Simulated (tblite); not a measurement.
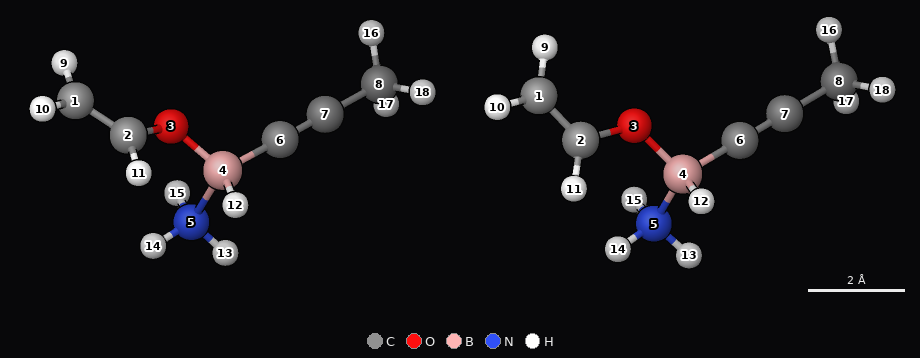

Two geometries of C5H10BNO, drawn at one scale. One is the start of a relaxation, the other its converged end. The picture is a ball-and-stick view, seen at a tilt.

All numbers below come from GFN2-xTB geometry optimisation, gas phase (tblite 0.8.0). 

Which of the two is the end point?

The left one is the relaxed one. H11 moves most after the best rigid fit: 0.77 Å. By element the largest moves are H 0.77 Å, C 0.23 Å, N 0.15 Å, B 0.14 Å, O 0.09 Å. Some distances before and after: B4–N5 1.538 → 1.757 Å, C2–O3 1.405 → 1.336 Å, O3–B4 1.482 → 1.434 Å, N5–H15 1.053 → 1.014 Å. Among the angles between lasting bonds that change: O3–B4–N5 110.7° → 102.4°, C6–B4–H12 108.6° → 116.0°, N5–B4–C6 110.1° → 102.8°. Groups turn about O3–B4 by about 25°. Over 84 geometry steps the energy falls by 46.5 kJ/mol.

The GFN2-xTB geometry optimisation behind this (18 atoms in its input) took 0.8 s of wall time on one thread of Arm Neoverse N1, with a peak memory of 0.18 GiB. The host was shared, so the time is rough.
